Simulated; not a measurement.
# Molecular dynamics, with input and output: SiH$_{2}$O$_{2}$ (part 2 of 3)

SiH$_{2}$O$_{2}$; RKS B3LYP/def2-SVP. It belongs to a series of runs on one base structure; here: dynamics from the highest image of the converged band.

Geometry of the input (Å):
```
O  -1.4042  -0.2318  -0.1649
Si 0.1720  -0.3415  0.2952
O  1.3404  0.6063  -0.1945
H  -1.6514  0.4705  -0.7905
H  1.5931  -0.5771  0.8132
```

## What the program printed, continued
```
md step   105: t =    52.50 fs  T =  1737.4 K  F+E_penalty+E_count = -11998.22659583 eV  E_kin = 0.673722 eV  conserved = -11997.55287336 eV  (24 SCF iters)
md step   106: t =    53.00 fs  T =  1470.6 K  F+E_penalty+E_count = -11998.12233731 eV  E_kin = 0.570264 eV  conserved = -11997.55207331 eV  (24 SCF iters)
md step   107: t =    53.50 fs  T =  1278.7 K  F+E_penalty+E_count = -11998.04754768 eV  E_kin = 0.495869 eV  conserved = -11997.55167913 eV  (24 SCF iters)
md step   108: t =    54.00 fs  T =  1176.5 K  F+E_penalty+E_count = -11998.00802369 eV  E_kin = 0.456209 eV  conserved = -11997.55181462 eV  (24 SCF iters)
md step   109: t =    54.50 fs  T =  1158.5 K  F+E_penalty+E_count = -11998.00162972 eV  E_kin = 0.449237 eV  conserved = -11997.55239287 eV  (25 SCF iters)
md step   110: t =    55.00 fs  T =  1202.5 K  F+E_penalty+E_count = -11998.01949300 eV  E_kin = 0.466322 eV  conserved = -11997.55317117 eV  (25 SCF iters)
md step   111: t =    55.50 fs  T =  1278.2 K  F+E_penalty+E_count = -11998.04952982 eV  E_kin = 0.495644 eV  conserved = -11997.55388605 eV  (25 SCF iters)
md step   112: t =    56.00 fs  T =  1356.5 K  F+E_penalty+E_count = -11998.08039340 eV  E_kin = 0.526029 eV  conserved = -11997.55436448 eV  (25 SCF iters)
md step   113: t =    56.50 fs  T =  1417.4 K  F+E_penalty+E_count = -11998.10418329 eV  E_kin = 0.549626 eV  conserved = -11997.55455695 eV  (24 SCF iters)
md step   114: t =    57.00 fs  T =  1451.5 K  F+E_penalty+E_count = -11998.11735136 eV  E_kin = 0.562846 eV  conserved = -11997.55450579 eV  (25 SCF iters)
md step   115: t =    57.50 fs  T =  1459.3 K  F+E_penalty+E_count = -11998.12019300 eV  E_kin = 0.565898 eV  conserved = -11997.55429470 eV  (26 SCF iters)
md step   116: t =    58.00 fs  T =  1448.4 K  F+E_penalty+E_count = -11998.11565060 eV  E_kin = 0.561644 eV  conserved = -11997.55400679 eV  (25 SCF iters)
md step   117: t =    58.50 fs  T =  1429.5 K  F+E_penalty+E_count = -11998.10804082 eV  E_kin = 0.554332 eV  conserved = -11997.55370843 eV  (25 SCF iters)
md step   118: t =    59.00 fs  T =  1414.7 K  F+E_penalty+E_count = -11998.10201518 eV  E_kin = 0.548574 eV  conserved = -11997.55344159 eV  (26 SCF iters)
md step   119: t =    59.50 fs  T =  1414.8 K  F+E_penalty+E_count = -11998.10186323 eV  E_kin = 0.548635 eV  conserved = -11997.55322795 eV  (26 SCF iters)
md step   120: t =    60.00 fs  T =  1439.1 K  F+E_penalty+E_count = -11998.11112852 eV  E_kin = 0.558055 eV  conserved = -11997.55307393 eV  (26 SCF iters)
md step   121: t =    60.50 fs  T =  1494.4 K  F+E_penalty+E_count = -11998.13246731 eV  E_kin = 0.579491 eV  conserved = -11997.55297640 eV  (27 SCF iters)
md step   122: t =    61.00 fs  T =  1585.3 K  F+E_penalty+E_count = -11998.16766690 eV  E_kin = 0.614739 eV  conserved = -11997.55292753 eV  (26 SCF iters)
md step   123: t =    61.50 fs  T =  1714.5 K  F+E_penalty+E_count = -11998.21774906 eV  E_kin = 0.664830 eV  conserved = -11997.55291893 eV  (26 SCF iters)
md step   124: t =    62.00 fs  T =  1882.9 K  F+E_penalty+E_count = -11998.28309392 eV  E_kin = 0.730150 eV  conserved = -11997.55294427 eV  (25 SCF iters)
md step   125: t =    62.50 fs  T =  2090.2 K  F+E_penalty+E_count = -11998.36353392 eV  E_kin = 0.810532 eV  conserved = -11997.55300209 eV  (26 SCF iters)
md step   126: t =    63.00 fs  T =  2334.5 K  F+E_penalty+E_count = -11998.45837613 eV  E_kin = 0.905280 eV  conserved = -11997.55309657 eV  (26 SCF iters)
md step   127: t =    63.50 fs  T =  2612.6 K  F+E_penalty+E_count = -11998.56633731 eV  E_kin = 1.013101 eV  conserved = -11997.55323639 eV  (25 SCF iters)
md step   128: t =    64.00 fs  T =  2919.1 K  F+E_penalty+E_count = -11998.68540677 eV  E_kin = 1.131976 eV  conserved = -11997.55343124 eV  (25 SCF iters)
md step   129: t =    64.50 fs  T =  3246.7 K  F+E_penalty+E_count = -11998.81268962 eV  E_kin = 1.259003 eV  conserved = -11997.55368623 eV  (25 SCF iters)
md step   130: t =    65.00 fs  T =  3585.3 K  F+E_penalty+E_count = -11998.94431926 eV  E_kin = 1.390324 eV  conserved = -11997.55399560 eV  (25 SCF iters)
md step   131: t =    65.50 fs  T =  3922.8 K  F+E_penalty+E_count = -11999.07553567 eV  E_kin = 1.521197 eV  conserved = -11997.55433895 eV  (24 SCF iters)
md step   132: t =    66.00 fs  T =  4245.5 K  F+E_penalty+E_count = -11999.20098603 eV  E_kin = 1.646303 eV  conserved = -11997.55468322 eV  (24 SCF iters)
md step   133: t =    66.50 fs  T =  4539.3 K  F+E_penalty+E_count = -11999.31522923 eV  E_kin = 1.760241 eV  conserved = -11997.55498779 eV  (24 SCF iters)
md step   134: t =    67.00 fs  T =  4791.7 K  F+E_penalty+E_count = -11999.41334655 eV  E_kin = 1.858127 eV  conserved = -11997.55521950 eV  (24 SCF iters)
md step   135: t =    67.50 fs  T =  4992.8 K  F+E_penalty+E_count = -11999.49147227 eV  E_kin = 1.936111 eV  conserved = -11997.55536090 eV  (24 SCF iters)
md step   136: t =    68.00 fs  T =  5136.1 K  F+E_penalty+E_count = -11999.54709791 eV  E_kin = 1.991682 eV  conserved = -11997.55541576 eV  (24 SCF iters)
md step   137: t =    68.50 fs  T =  5218.6 K  F+E_penalty+E_count = -11999.57906577 eV  E_kin = 2.023659 eV  conserved = -11997.55540647 eV  (24 SCF iters)
md step   138: t =    69.00 fs  T =  5239.9 K  F+E_penalty+E_count = -11999.58729637 eV  E_kin = 2.031937 eV  conserved = -11997.55535961 eV  (24 SCF iters)
md step   139: t =    69.50 fs  T =  5201.7 K  F+E_penalty+E_count = -11999.57241935 eV  E_kin = 2.017124 eV  conserved = -11997.55529508 eV  (25 SCF iters)
md step   140: t =    70.00 fs  T =  5106.7 K  F+E_penalty+E_count = -11999.53547831 eV  E_kin = 1.980263 eV  conserved = -11997.55521574 eV  (24 SCF iters)
md step   141: t =    70.50 fs  T =  4958.3 K  F+E_penalty+E_count = -11999.47783982 eV  E_kin = 1.922729 eV  conserved = -11997.55511096 eV  (28 SCF iters)
md step   142: t =    71.00 fs  T =  4761.2 K  F+E_penalty+E_count = -11999.40127808 eV  E_kin = 1.846314 eV  conserved = -11997.55496445 eV  (28 SCF iters)
md step   143: t =    71.50 fs  T =  4521.5 K  F+E_penalty+E_count = -11999.30813299 eV  E_kin = 1.753364 eV  conserved = -11997.55476851 eV  (28 SCF iters)
md step   144: t =    72.00 fs  T =  4246.9 K  F+E_penalty+E_count = -11999.20140125 eV  E_kin = 1.646876 eV  conserved = -11997.55452477 eV  (28 SCF iters)
md step   145: t =    72.50 fs  T =  3946.7 K  F+E_penalty+E_count = -11999.08469538 eV  E_kin = 1.530449 eV  conserved = -11997.55424673 eV  (28 SCF iters)
md step   146: t =    73.00 fs  T =  3631.2 K  F+E_penalty+E_count = -11998.96205296 eV  E_kin = 1.408095 eV  conserved = -11997.55395753 eV  (28 SCF iters)
md step   147: t =    73.50 fs  T =  3311.0 K  F+E_penalty+E_count = -11998.83763493 eV  E_kin = 1.283954 eV  conserved = -11997.55368132 eV  (28 SCF iters)
md step   148: t =    74.00 fs  T =  2996.5 K  F+E_penalty+E_count = -11998.71540599 eV  E_kin = 1.161969 eV  conserved = -11997.55343748 eV  (28 SCF iters)
md step   149: t =    74.50 fs  T =  2696.5 K  F+E_penalty+E_count = -11998.59887589 eV  E_kin = 1.045638 eV  conserved = -11997.55323786 eV  (28 SCF iters)
md step   150: t =    75.00 fs  T =  2418.5 K  F+E_penalty+E_count = -11998.49094513 eV  E_kin = 0.937861 eV  conserved = -11997.55308458 eV  (29 SCF iters)
md step   151: t =    75.50 fs  T =  2168.5 K  F+E_penalty+E_count = -11998.39387424 eV  E_kin = 0.840902 eV  conserved = -11997.55297261 eV  (28 SCF iters)
md step   152: t =    76.00 fs  T =  1950.7 K  F+E_penalty+E_count = -11998.30934919 eV  E_kin = 0.756456 eV  conserved = -11997.55289346 eV  (28 SCF iters)
md step   153: t =    76.50 fs  T =  1768.4 K  F+E_penalty+E_count = -11998.23858601 eV  E_kin = 0.685746 eV  conserved = -11997.55283994 eV  (29 SCF iters)
md step   154: t =    77.00 fs  T =  1623.6 K  F+E_penalty+E_count = -11998.18241104 eV  E_kin = 0.629602 eV  conserved = -11997.55280890 eV  (28 SCF iters)
md step   155: t =    77.50 fs  T =  1517.6 K  F+E_penalty+E_count = -11998.14128442 eV  E_kin = 0.588484 eV  conserved = -11997.55280073 eV  (28 SCF iters)
md step   156: t =    78.00 fs  T =  1450.5 K  F+E_penalty+E_count = -11998.11527310 eV  E_kin = 0.562455 eV  conserved = -11997.55281760 eV  (28 SCF iters)
md step   157: t =    78.50 fs  T =  1421.3 K  F+E_penalty+E_count = -11998.10400460 eV  E_kin = 0.551144 eV  conserved = -11997.55286084 eV  (26 SCF iters)
md step   158: t =    79.00 fs  T =  1427.9 K  F+E_penalty+E_count = -11998.10664584 eV  E_kin = 0.553718 eV  conserved = -11997.55292811 eV  (28 SCF iters)
md step   159: t =    79.50 fs  T =  1467.2 K  F+E_penalty+E_count = -11998.12195123 eV  E_kin = 0.568941 eV  conserved = -11997.55301068 eV  (28 SCF iters)
md step   160: t =    80.00 fs  T =  1535.2 K  F+E_penalty+E_count = -11998.14841584 eV  E_kin = 0.595323 eV  conserved = -11997.55309250 eV  (29 SCF iters)
md step   161: t =    80.50 fs  T =  1628.2 K  F+E_penalty+E_count = -11998.18454578 eV  E_kin = 0.631395 eV  conserved = -11997.55315115 eV  (30 SCF iters)
md step   162: t =    81.00 fs  T =  1743.4 K  F+E_penalty+E_count = -11998.22922193 eV  E_kin = 0.676059 eV  conserved = -11997.55316298 eV  (29 SCF iters)
md step   163: t =    81.50 fs  T =  1879.8 K  F+E_penalty+E_count = -11998.28207379 eV  E_kin = 0.728964 eV  conserved = -11997.55311013 eV  (29 SCF iters)
md step   164: t =    82.00 fs  T =  2039.1 K  F+E_penalty+E_count = -11998.34373053 eV  E_kin = 0.790734 eV  conserved = -11997.55299642 eV  (29 SCF iters)
md step   165: t =    82.50 fs  T =  2225.2 K  F+E_penalty+E_count = -11998.41574947 eV  E_kin = 0.862893 eV  conserved = -11997.55285661 eV  (27 SCF iters)
md step   166: t =    83.00 fs  T =  2442.9 K  F+E_penalty+E_count = -11998.50006154 eV  E_kin = 0.947299 eV  conserved = -11997.55276285 eV  (27 SCF iters)
md step   167: t =    83.50 fs  T =  2695.1 K  F+E_penalty+E_count = -11998.59789982 eV  E_kin = 1.045091 eV  conserved = -11997.55280859 eV  (27 SCF iters)
md step   168: t =    84.00 fs  T =  2979.5 K  F+E_penalty+E_count = -11998.70846304 eV  E_kin = 1.155389 eV  conserved = -11997.55307414 eV  (28 SCF iters)
md step   169: t =    84.50 fs  T =  3286.0 K  F+E_penalty+E_count = -11998.82783439 eV  E_kin = 1.274254 eV  conserved = -11997.55358054 eV  (28 SCF iters)
md step   170: t =    85.00 fs  T =  3596.2 K  F+E_penalty+E_count = -11998.94877861 eV  E_kin = 1.394519 eV  conserved = -11997.55426009 eV  (24 SCF iters)
md step   171: t =    85.50 fs  T =  3885.7 K  F+E_penalty+E_count = -11999.06176276 eV  E_kin = 1.506788 eV  conserved = -11997.55497506 eV  (24 SCF iters)
md step   172: t =    86.00 fs  T =  4129.5 K  F+E_penalty+E_count = -11999.15692688 eV  E_kin = 1.601352 eV  conserved = -11997.55557438 eV  (24 SCF iters)
md step   173: t =    86.50 fs  T =  4307.2 K  F+E_penalty+E_count = -11999.22620198 eV  E_kin = 1.670252 eV  conserved = -11997.55595011 eV  (24 SCF iters)
md step   174: t =    87.00 fs  T =  4406.4 K  F+E_penalty+E_count = -11999.26477635 eV  E_kin = 1.708708 eV  conserved = -11997.55606860 eV  (24 SCF iters)
md step   175: t =    87.50 fs  T =  4424.1 K  F+E_penalty+E_count = -11999.27152060 eV  E_kin = 1.715561 eV  conserved = -11997.55595977 eV  (24 SCF iters)
md step   176: t =    88.00 fs  T =  4365.4 K  F+E_penalty+E_count = -11999.24850681 eV  E_kin = 1.692816 eV  conserved = -11997.55569097 eV  (24 SCF iters)
md step   177: t =    88.50 fs  T =  4241.3 K  F+E_penalty+E_count = -11999.20003448 eV  E_kin = 1.644701 eV  conserved = -11997.55533381 eV  (25 SCF iters)
md step   178: t =    89.00 fs  T =  4065.9 K  F+E_penalty+E_count = -11999.13161159 eV  E_kin = 1.576667 eV  conserved = -11997.55494449 eV  (25 SCF iters)
md step   179: t =    89.50 fs  T =  3854.2 K  F+E_penalty+E_count = -11999.04915958 eV  E_kin = 1.494599 eV  conserved = -11997.55456014 eV  (25 SCF iters)
md step   180: t =    90.00 fs  T =  3621.3 K  F+E_penalty+E_count = -11998.95848103 eV  E_kin = 1.404275 eV  conserved = -11997.55420582 eV  (26 SCF iters)
md step   181: t =    90.50 fs  T =  3380.8 K  F+E_penalty+E_count = -11998.86490449 eV  E_kin = 1.311005 eV  conserved = -11997.55389991 eV  (26 SCF iters)
md step   182: t =    91.00 fs  T =  3144.5 K  F+E_penalty+E_count = -11998.77302359 eV  E_kin = 1.219369 eV  conserved = -11997.55365447 eV  (26 SCF iters)
md step   183: t =    91.50 fs  T =  2921.9 K  F+E_penalty+E_count = -11998.68651469 eV  E_kin = 1.133040 eV  conserved = -11997.55347441 eV  (26 SCF iters)
md step   184: t =    92.00 fs  T =  2719.9 K  F+E_penalty+E_count = -11998.60807251 eV  E_kin = 1.054720 eV  conserved = -11997.55335262 eV  (26 SCF iters)
md step   185: t =    92.50 fs  T =  2543.3 K  F+E_penalty+E_count = -11998.53951257 eV  E_kin = 0.986239 eV  conserved = -11997.55327390 eV  (26 SCF iters)
md step   186: t =    93.00 fs  T =  2395.1 K  F+E_penalty+E_count = -11998.48199891 eV  E_kin = 0.928777 eV  conserved = -11997.55322217 eV  (26 SCF iters)
md step   187: t =    93.50 fs  T =  2277.3 K  F+E_penalty+E_count = -11998.43628577 eV  E_kin = 0.883097 eV  conserved = -11997.55318854 eV  (25 SCF iters)
md step   188: t =    94.00 fs  T =  2191.1 K  F+E_penalty+E_count = -11998.40284734 eV  E_kin = 0.849671 eV  conserved = -11997.55317596 eV  (26 SCF iters)
md step   189: t =    94.50 fs  T =  2136.9 K  F+E_penalty+E_count = -11998.38182783 eV  E_kin = 0.828630 eV  conserved = -11997.55319822 eV  (26 SCF iters)
md step   190: t =    95.00 fs  T =  2113.4 K  F+E_penalty+E_count = -11998.37282682 eV  E_kin = 0.819551 eV  conserved = -11997.55327545 eV  (24 SCF iters)
md step   191: t =    95.50 fs  T =  2117.6 K  F+E_penalty+E_count = -11998.37459196 eV  E_kin = 0.821163 eV  conserved = -11997.55342889 eV  (25 SCF iters)
md step   192: t =    96.00 fs  T =  2143.0 K  F+E_penalty+E_count = -11998.38470557 eV  E_kin = 0.831029 eV  conserved = -11997.55367696 eV  (25 SCF iters)
md step   193: t =    96.50 fs  T =  2179.9 K  F+E_penalty+E_count = -11998.39933517 eV  E_kin = 0.845304 eV  conserved = -11997.55403097 eV  (24 SCF iters)
md step   194: t =    97.00 fs  T =  2214.2 K  F+E_penalty+E_count = -11998.41311621 eV  E_kin = 0.858625 eV  conserved = -11997.55449087 eV  (24 SCF iters)
md step   195: t =    97.50 fs  T =  2228.6 K  F+E_penalty+E_count = -11998.41925487 eV  E_kin = 0.864222 eV  conserved = -11997.55503246 eV  (25 SCF iters)
md step   196: t =    98.00 fs  T =  2203.4 K  F+E_penalty+E_count = -11998.41003217 eV  E_kin = 0.854446 eV  conserved = -11997.55558569 eV  (26 SCF iters)
md step   197: t =    98.50 fs  T =  2119.8 K  F+E_penalty+E_count = -11998.37801473 eV  E_kin = 0.822007 eV  conserved = -11997.55600792 eV  (26 SCF iters)
md step   198: t =    99.00 fs  T =  1965.6 K  F+E_penalty+E_count = -11998.31831326 eV  E_kin = 0.762235 eV  conserved = -11997.55607787 eV  (25 SCF iters)
md step   199: t =    99.50 fs  T =  1744.2 K  F+E_penalty+E_count = -11998.23190936 eV  E_kin = 0.676365 eV  conserved = -11997.55554468 eV  (25 SCF iters)
these checks for a lower state are left out or cut short: starts, cluster_reference, orbital_swaps, neighbouring_geometries, increment
560 factors; integrals over basis functions are off by at most 3.7e-4 eV
mean field -11998.12915823 eV, -440.9231139407 hartree, gradient 1.1e-5 eV, S^2 0.000000; 0 other end points of the search recorded, 0 dependent functions left out
the calculation of the forces begins
reference -11998.12933803 eV, -440.9231205484 hartree; 16, 16 occupied and 40, 40 virtual orbitals, 560 factors
560 factors; integrals over basis functions are off by at most 3.7e-4 eV
mean field evaluation 1344: about -11998.1292 eV, gradient 5.4e-4 eV
mean field -11998.12915823 eV, -440.9231139407 hartree, gradient 1.1e-5 eV, S^2 0.000000; 1 other end points of the search recorded, 0 dependent functions left out
the calculation of the forces begins
reference -11998.12933803 eV, -440.9231205484 hartree; 16, 16 occupied and 40, 40 virtual orbitals, 560 factors
md step   200: t =   100.00 fs  T =  1482.5 K  F+E_penalty+E_count = -11998.12915823 eV  E_kin = 0.574872 eV  conserved = -11997.55428606 eV  (26 SCF iters)
```

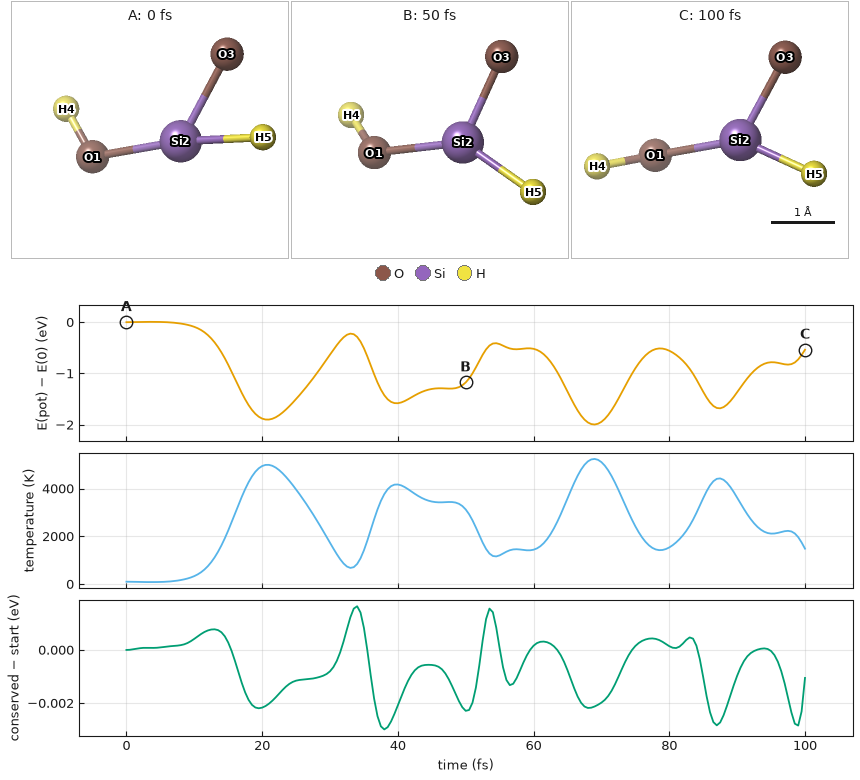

Figure 1. Frames of the molecular dynamics (ball-and-stick, seen at a tilt) above the curves, on which the letters mark them. The trajectory kept here has 201 frames over 100 fs. The temperature starts at 100 K, ranges from 84 to 5240 K and averages 2703 K over the second half. The potential energy ends 0.537 eV below its first value. The conserved quantity stays within 0.0046 eV. After an unweighted best fit of the last frame on the first, the root-mean-square displacement is 0.42 Å.

```
Total energy: -11998.12933803 eV, -440.9231205484 hartree
Atom 0 at    -1.349783    -0.149642    -0.129973 Å, force    -0.946340    -0.507016    -0.034449 eV/Å
Atom 1 at     0.180560    -0.295217     0.289882 Å, force    -0.340647     1.317300    -0.963186 eV/Å
Atom 2 at     1.331729     0.494077    -0.281098 Å, force     1.041230     2.244148    -1.311764 eV/Å
Atom 3 at    -2.179263     0.193712     0.199098 Å, force    -0.147466     0.025786     0.234904 eV/Å
Atom 4 at     1.157032    -1.112224     0.792955 Å, force     0.393222    -3.080218     2.074494 eV/Å
Dipole moment:    -0.872194    -0.286356     0.469374 e Å
```

## Trajectory as extended XYZ (Å, eV, eV/Å), 36 of the 201 frames kept, from step=0 to step=200
```
5
Properties=species:S:1:pos:R:3:forces:R:3 step=0 time_fs=0.0 energy=-11997.59201 temperature=100.0
O    -1.4042   -0.2318   -0.1649   -0.0069   0.0176  -0.0162
Si    0.1720   -0.3415    0.2952    0.0013   0.0018  -0.0010
O     1.3404    0.6063   -0.1945   -0.0043  -0.0001  -0.0011
H    -1.6514    0.4705   -0.7905    0.0094  -0.0179   0.0170
H     1.5931   -0.5771    0.8132    0.0005  -0.0015   0.0014
5
Properties=species:S:1:pos:R:3:forces:R:3 step=6 time_fs=3.0 energy=-11997.58588 temperature=84.4
O    -1.4051   -0.2372   -0.1631    0.0156  -0.1279   0.1304
Si    0.1715   -0.3367    0.2902    0.3922  -0.2410   0.2707
O     1.3409    0.6018   -0.1924    0.1082   0.2429  -0.1600
H    -1.6371    0.4919   -0.7549   -0.1132   0.1731  -0.1755
H     1.5983   -0.5751    0.8567   -0.4027  -0.0471  -0.0657
5
Properties=species:S:1:pos:R:3:forces:R:3 step=11 time_fs=5.5 energy=-11997.58946 temperature=93.7
O    -1.4058   -0.2421   -0.1612   -0.1308   0.2764  -0.1617
Si    0.1720   -0.3332    0.2866    0.4980  -0.2689   0.3125
O     1.3417    0.5990   -0.1914    0.1123   0.4281  -0.3117
H    -1.6313    0.5180   -0.7343   -0.0060  -0.2340   0.1219
H     1.5787   -0.5768    0.8895   -0.4734  -0.2016   0.0391
5
Properties=species:S:1:pos:R:3:forces:R:3 step=17 time_fs=8.5 energy=-11997.62963 temperature=197.6
O    -1.4072   -0.2468   -0.1595   -0.0382   0.0984   0.0259
Si    0.1739   -0.3296    0.2830    0.5099   0.0262   0.0633
O     1.3432    0.5977   -0.1917   -0.0819   0.5883  -0.5227
H    -1.6258    0.5335   -0.7022   -0.0464  -0.1271   0.0170
H     1.5195   -0.5971    0.9346   -0.3434  -0.5859   0.4165
```

Time and hardware: the B3LYP/def2-SVP dynamics run behind this (5 atoms in its input) took 3.1 min of wall time on one thread of Arm Neoverse V2, with a peak memory of 0.097 GiB. Launch command: `dft run input.yaml --threads 1 --pin off --max-ram 2048MiB --backend cpu --events-out ev --progress --plain --runs-dir out`. The host was shared with other jobs. The program was a development build.
